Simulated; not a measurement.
## Electronic structure of C₂H₆BF···BF₂HO in real space

Input file:

```
crystal:
  periodic: [false, false, false]
  atoms:
    - {symbol: B, position_ang: [-0.299942, 0.095947, -0.300922]}
    - {symbol: O, position_ang: [0.949757, -0.458506, 0.948218]}
    - {symbol: C, position_ang: [0.117148, -0.612682, -1.635887]}
    - {symbol: C, position_ang: [-1.681819, -0.148136, 0.414174]}
    - {symbol: B, position_ang: [1.631184, 0.782046, 0.986185]}
    - {symbol: F, position_ang: [0.191562, 1.436995, -0.171283]}
    - {symbol: F, position_ang: [1.510299, 1.537864, 2.063064]}
    - {symbol: F, position_ang: [2.652847, 0.937681, 0.175381]}
    - {symbol: H, position_ang: [0.460934, -0.623679, 1.761825]}
    - {symbol: H, position_ang: [-0.066994, -1.688782, -1.605665]}
    - {symbol: H, position_ang: [-0.482844, -0.207458, -2.457978]}
    - {symbol: H, position_ang: [1.166609, -0.448327, -1.890399]}
    - {symbol: H, position_ang: [-2.483223, 0.240788, -0.223391]}
    - {symbol: H, position_ang: [-1.892997, -1.211275, 0.560799]}
    - {symbol: H, position_ang: [-1.772422, 0.367423, 1.375879]}
basis:
  gaussian: {orbitals: def2-TZVPP}
hamiltonian: {xc: pbe0, dispersion: d4}
output: {orbitals: {seedname: orbitals}}
```

Launched as:

```sh
dft run in.yaml --threads 4 --pin off --events-out ev --progress --plain --max-ram 41984MiB --backend cuda --devices 0, --max-vram 37GiB
```

A transition-state structure; geometry: PBE0-D4/def2-TZVP.

Theory: RKS PBE0-D4/def2-TZVPP.

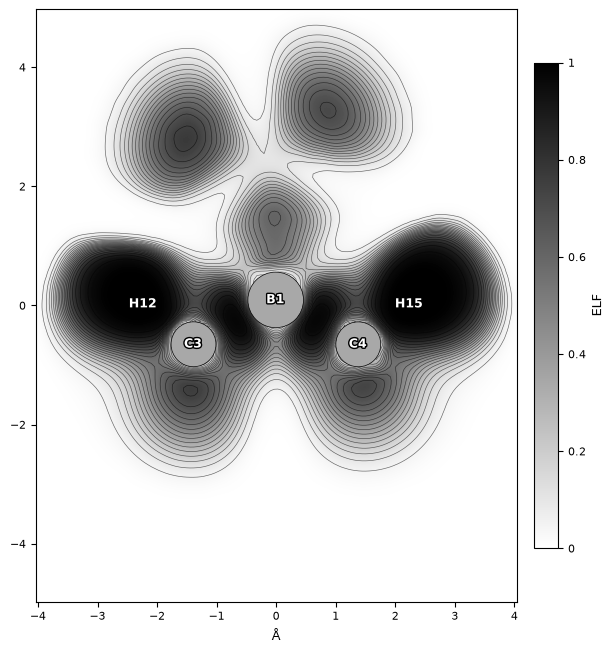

Figure 1. Electron localisation function on the plane of atoms C3, B1 and C4. Grey discs cover the atomic cores.

**Read the bonding off the picture.**

- Atoms in the plane: B, C and H.
- C–B (1.57 Å): the ELF peaks at about 1 between the atoms; localised, covalent bonding.
- C–H (1.09 Å): the ELF climbs to about 1 towards the hydrogen, as it does in any bond to H: a covalent bond by its length.

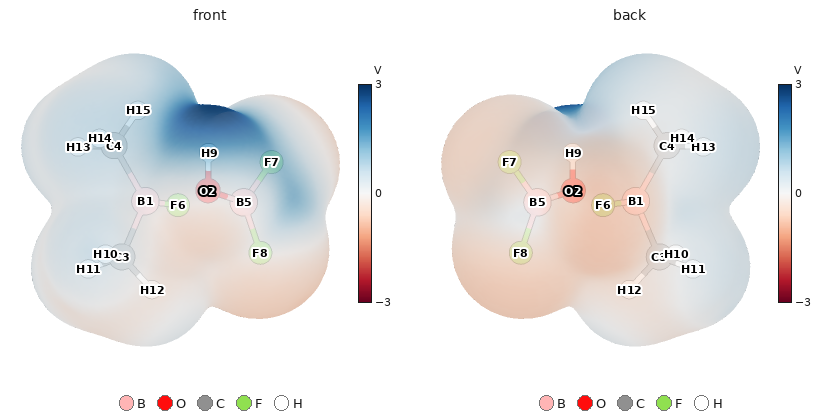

Figure 2. The electrostatic potential painted on the density surface at 0.001 e/bohr³, seen from the front and from behind; red is negative and blue positive.

**Where is the surface potential most negative and most positive?**

The most negative region (about −0.8 V, or −18 kcal/mol for a unit charge) lies over F6, the most positive (about +2.8 V, or +65 kcal/mol for a unit charge) over H9.

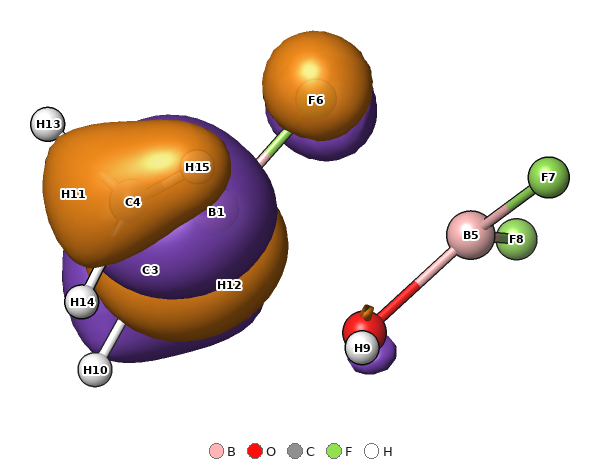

Figure 3. The HOMO at ±0.15 Å⁻³ᐟ² (orange and purple are the two phases), seen from one side.

**What is the character of this orbital?**

By Hirshfeld shares it lies mainly on C3 (about 25 %), C4 (about 25 %), B1 (about 20 %) and F6 (about 10 %). Its energy is −8.80 eV.

Time and hardware: the PBE0-D4/def2-TZVPP run behind this (15 atoms in its input) took 2.2 s on one NVIDIA H100 GPU, with 4 threads of AMD EPYC 7R13. The host and GPU were shared, so the time is rough. The program was a development build.
